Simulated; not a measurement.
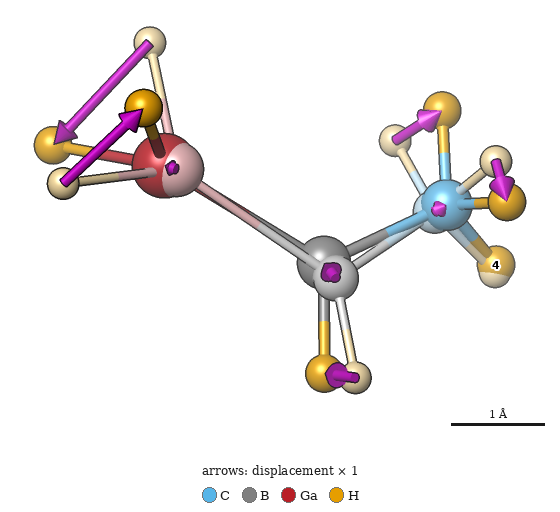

A relaxation of CH6BGa. The starting structure is drawn faded, the final one solid; purple arrows show the displacements, at their true length. The two geometries are superimposed by the best rigid fit.

The picture is a ball-and-stick view, seen at a tilt.

The start comes from GFN2-xTB.

The calculation used an electronic-structure code, RKS PBE0-D4/def2-TZVP. (force threshold 0.005 eV/Å; at most 150 steps)

**Which element moves most?**

Hydrogen: up to 1.54 Å, against 0.32 Å for boron.

**What happened in the run?**

The atom that moves furthest after the best rigid fit is an H atom (1.54 Å). By element the largest moves are H 1.54 Å, B 0.32 Å, C 0.18 Å, Ga 0.16 Å. Among the contacts that change: Ga–H 1.615 → 1.579 Å, B–Ga 2.113 → 2.078 Å, B–H 1.174 → 1.205 Å, C–H 1.096 → 1.104 Å. Among the angles between lasting bonds that change: C–B–Ga 113.4° → 126.0°, B–Ga–H 132.3° → 122.9°, H–Ga–H 106.0° → 114.5°. Among other motions, groups turn about B–Ga by about 80°. After 14 geometry steps the energy has fallen by 0.283 eV. Largest force component: 0.79 eV/Å at the start, 0.0039 eV/Å at the end. The run took of the order of 60 core-seconds on a shared host.

Hardware used: 2 threads of AMD EPYC 7R13. The machine was shared with other jobs. The program was a development build.
